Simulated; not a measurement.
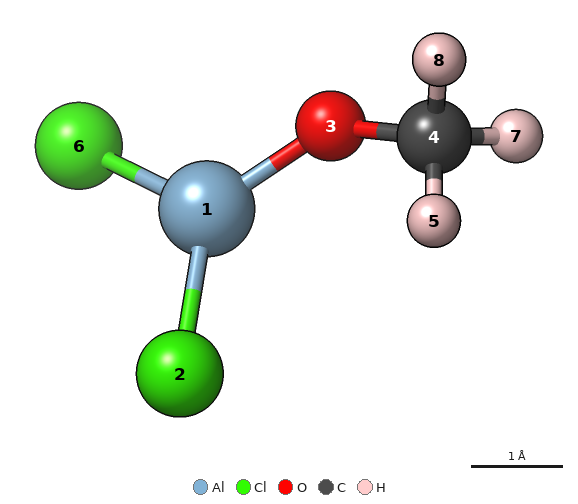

Computed geometry: PBE0-D4/def2-TZVP optimisation.

List the bonds and their lengths.

```tsv
bond	length (Å)
Al1–Cl2	2.080
Al1–O3	1.664
Al1–Cl6	2.071
O3–C4	1.402
C4–H5	1.095
C4–H7	1.094
C4–H8	1.094
```

Timing: the PBE0-D4/def2-TZVP run behind this (8 atoms in its input) needed 1.7 min on 4 threads of Arm Neoverse V1. The host was shared, so the time is rough. The program was a development build.
